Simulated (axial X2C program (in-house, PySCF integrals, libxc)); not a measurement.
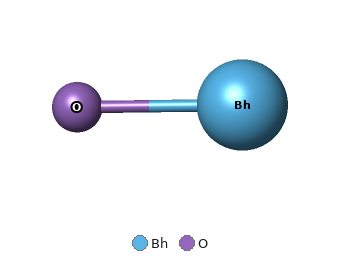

**Figure 1.** The molecule at the reference distance of 1.752 Å.

**Relativistic diatomic calculation, with input and output: BhO⁻**

BhO⁻, single determinant with M_S = 2 and |Λ| = 0. Level asked for: r2SCAN0, spin-free X2C-1e, Bh dyall-acv3z, O dyall-av3z (cores contracted) (axial X2C program (in-house, PySCF integrals, libxc)).

### Input file
```
{"zs": [107, 8], "q": -1, "bas": ["dyall-acv3z", "dyall-av3z"], "levels": ["PBE0", "HF", "r2SCAN0"], "cc": true, "r0": 1.85, "thr": -1.0, "nmax": 90, "npts": 10, "nst": 2, "ntry": 6}
```

The line is the task of a batch: nuclear charges, charge, bases, the levels to run, a first guess of the distance and further settings. This report covers r2SCAN0 without spin-orbit coupling. The log is that of the reference distance 1.752 Å.

Hardware: 1 thread of Arm Neoverse V1, 24 GiB of memory available, shared host.

Launched within a batch (the task file carries these settings):
```bash
python <driver script> task.json out
```

### Output
```
spin-free X2C-1e  r2SCAN0
basis functions 284  fitting functions 1276  grid points 5075
iter        total energy     max residual
   1     -41638.373690878     1.04e+00
   2     -41638.380572320     5.12e-03
   3     -41638.380874294     5.49e-02
   4     -41638.380961386     1.35e-02
   5     -41638.380998056     2.33e-02
   6     -41638.381010439     6.46e-03
   7     -41638.381014346     4.59e-03
   8     -41638.381015165     8.31e-04
   9     -41638.381015328     1.06e-03
  10     -41638.381015382     1.54e-04
  11     -41638.381015386     5.93e-05
  12     -41638.381015387     1.23e-05
converged
one-electron -56701.15199093  Coulomb 15464.22252679  exact exchange -162.22891796  xc functional -497.77040300  nuclear repulsion 258.54776972
```

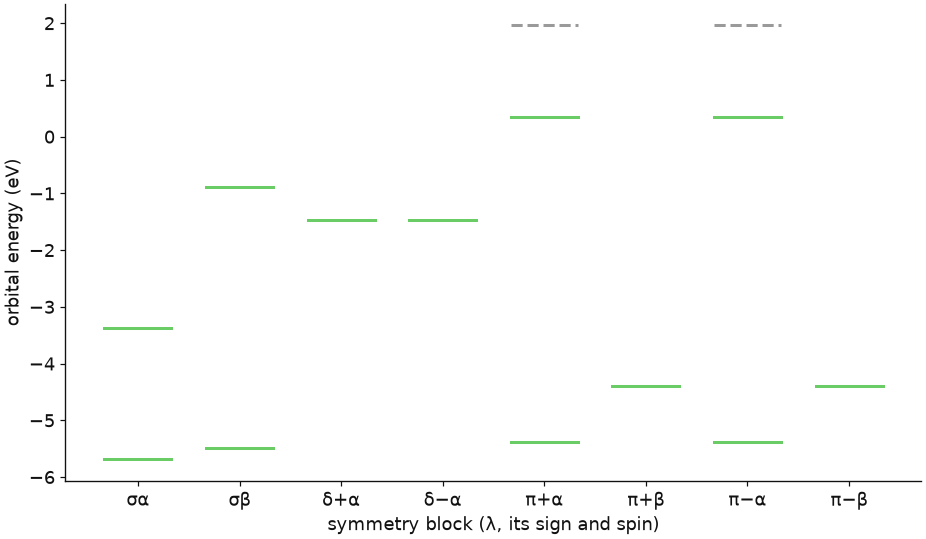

**Figure 2.** Orbital energies near the frontier at 1.75 Å, filled (solid) and empty (dashed); a label such as π−α means λ = −1 and α spin. The highest filled orbital (π+α; 48 % Bh d, 27 % Bh p) lies at 0.35 eV, the lowest empty one (π−α; 99 % Bh p) at 1.96 eV. A filled level above zero is held only by the finite basis .

### Outcome

| quantity | value |
| --- | --- |
| outcome | not converged in a step after the SCF shown |
| largest ⟨S²⟩ along the curve | 6.04 |
| wall time | 8.9 s |
| peak memory | 0.97 GiB |

### What went wrong

The SCF whose log is shown converged, but a later step did not. The run therefore gave no full result.
